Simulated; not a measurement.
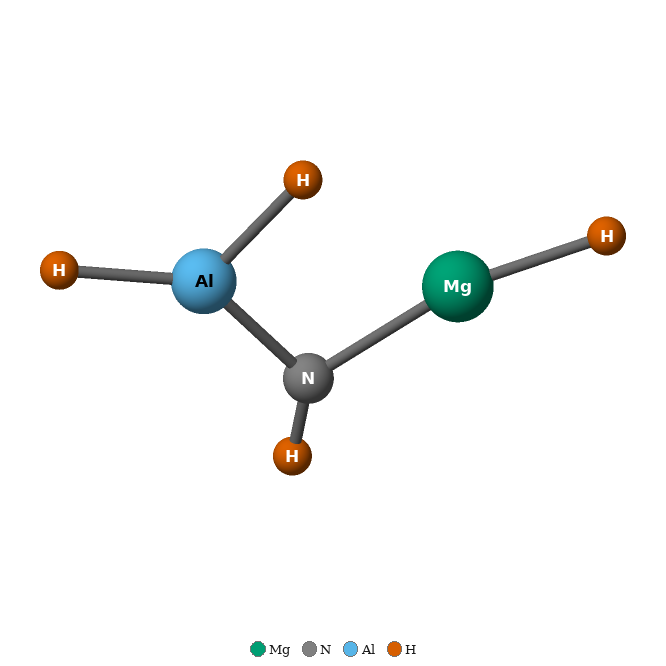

A ball-and-stick model of a molecule. Every bond is drawn as one stick, whatever its order.

Computed geometry: PBE0-D4/def2-TZVP optimisation. No frequency run is at hand to confirm it as a minimum.

Description:

It has 7 atoms: 1 aluminium, 4 hydrogen, 1 magnesium and 1 nitrogen (AlH₄MgN). The point group is Cs. All atoms lie on one plane. Coordination, clear cases only: 1 N trigonal planar; 1 Al trigonal planar.

The PBE0-D4/def2-TZVP run behind this (7 atoms in its input) took 17 s of wall time on 2 threads of Arm Neoverse V1. The host was shared with other jobs. The program was a development build.
